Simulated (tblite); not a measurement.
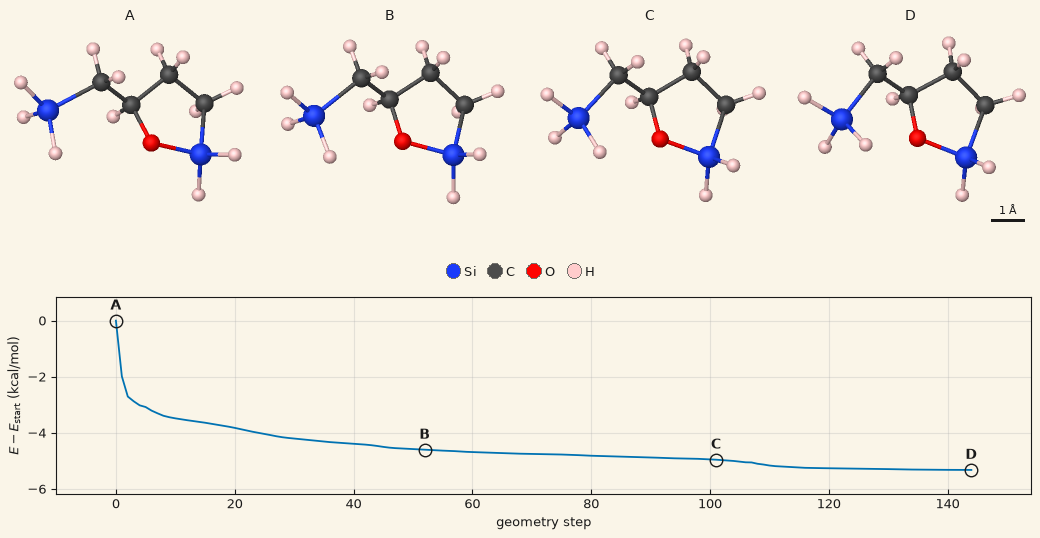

Frames of a relaxation of C₄H₁₂OSi₂, marked on the history of the run. Style: ball-and-stick. Shown from a free direction.

The calculation used GFN2-xTB geometry optimisation, gas phase in tblite 0.8.0. 

**Describe the path.**

The energy falls by 5.32 kcal/mol in 144 geometry steps. The largest move after the best rigid fit is that of an H atom, 1.17 Å. Largest moves by element: H 1.17 Å, O 0.59 Å, Si 0.52 Å, C 0.37 Å. Near-neighbour distances that change, for instance: O–Si 3.375 → 2.678 Å, O–Si 1.691 → 1.632 Å, C–O 1.459 → 1.423 Å, C–Si 1.875 → 1.906 Å. Among the angles between lasting bonds that change: Si–C–C 115.9° → 107.1°, Si–C–H 106.8° → 112.6°, C–O–Si 110.8° → 115.3°. Among other motions, torsion angles change about C–C by about 40°. From step 0 to 52: an H atom moves most (0.52 Å), energy −4.60 kcal/mol. From step 52 to 101: an H atom moves most (0.49 Å), energy −0.35 kcal/mol. From step 101 to 144: an H atom moves most (0.42 Å), energy −0.37 kcal/mol.

```
step  E − E(0), kcal/mol
   0                0.00
   1               -1.99
   2               -2.71
   3               -2.88
   4               -3.02
   5               -3.08
   6               -3.21
   7               -3.30
   8               -3.39
   9               -3.44
  10               -3.48
  17               -3.71
  24               -4.00
  31               -4.22
  38               -4.36
  45               -4.50
  52               -4.60
  59               -4.68
  66               -4.73
  73               -4.76
  81               -4.82
  88               -4.86
  95               -4.91
 102               -4.97
 109               -5.13
 116               -5.25
 123               -5.27
 130               -5.29
 137               -5.32
 144               -5.32
```

The GFN2-xTB geometry optimisation behind this (19 atoms in its input) took 1.9 s of wall time on one thread of Arm Neoverse N1, with a peak memory of 0.18 GiB. The host was shared with other jobs, which can slow a run.
